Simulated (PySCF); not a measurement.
**C₃H₁₂Si₄: density, localisation and related maps**

The calculation's input:

```
{"job": {"kind": "nmr", "xc": "PBE0", "basis": "pcSseg-1"}, "charge": 0, "multiplicity": 1}
Si    -2.676184    -0.997400    -0.288302
Si    -0.889812    -0.370399     1.051369
C      0.685567    -1.329778     0.454709
C      1.019352    -0.990163    -0.951360
C      1.542339     0.165306    -1.361765
Si     1.881114     1.644147    -0.249625
Si    -0.076709     1.818138     0.994809
H     -2.427306    -0.649730    -1.690951
H     -2.993743    -2.429231    -0.280271
H     -3.902906    -0.301318     0.107909
H     -1.087758    -0.877069     2.429176
H      0.537161    -2.404185     0.553959
H      1.508571    -1.053911     1.116000
H      0.781644    -1.759465    -1.679962
H      1.726672     0.280323    -2.422814
H      2.236657     2.779188    -1.110288
H      3.061479     1.375939     0.588308
H     -1.065429     2.727592     0.393401
H      0.129488     2.381264     2.338237
```

Command:

```sh
OMP_NUM_THREADS=1 python probes_run.py task.json out
```

Geometry: GFN2-xTB.

All numbers below come from PySCF 2.14.0, PBE0/pcSseg-1, SCF density, gas phase, non-relativistic.

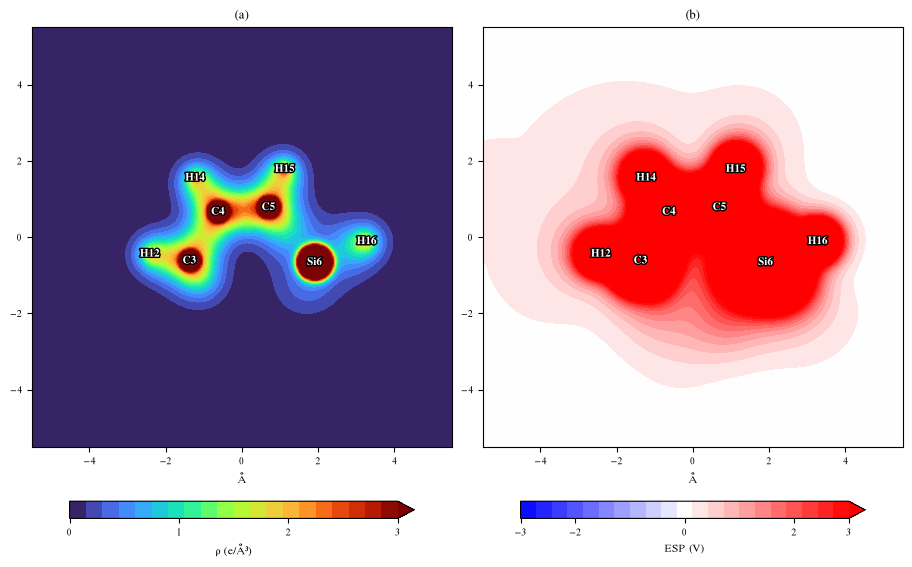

Figure 1. (a) total electron density; (b) molecular electrostatic potential on the plane of atoms Si6, C5 and H15.

Interpret the plot.

Answer. The plane passes through C, Si and H nuclei.
C–C (1.33 Å): ρ is about 2.3 e/Å³ halfway.
C–Si (1.88 Å): ρ at the midpoint is about 0.93 e/Å³.
C–H (1.08 Å): ρ is about 2 e/Å³ halfway.
C–C (1.48 Å): the density is about 1.7 e/Å³ at the midpoint.
Si–H (1.47 Å): ρ is about 0.79 e/Å³ halfway.
The potential has no marked negative region in this plane.

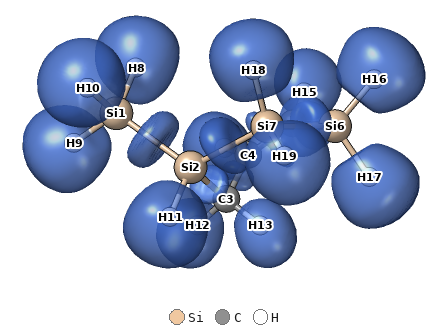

Figure 2. Isosurface of the electron localisation function at 0.85 (blue), seen from one side. Core shells and regions of very low density are left out.

Where are the electrons localised?

Answer. At this value the surface marks out two regions between bonded C–C atoms (shared pairs), two regions between bonded C–Si atoms (shared pairs), three regions between bonded Si–Si atoms (shared pairs) and twelve regions around hydrogen nuclei. Along the contacts the grid gives the following. C–C (1.33 Å): the ELF peaks at about 0.90 between the atoms: a multiple bond. C–Si (1.88 Å): the ELF peaks at about 0.95 between the atoms: localised, covalent bonding.

The PBE0/pcSseg-1 NMR shielding run behind this (19 atoms in its input) took 54 s on one thread of Arm Neoverse V1, with a peak memory of 0.93 GiB. The host was shared with other jobs.
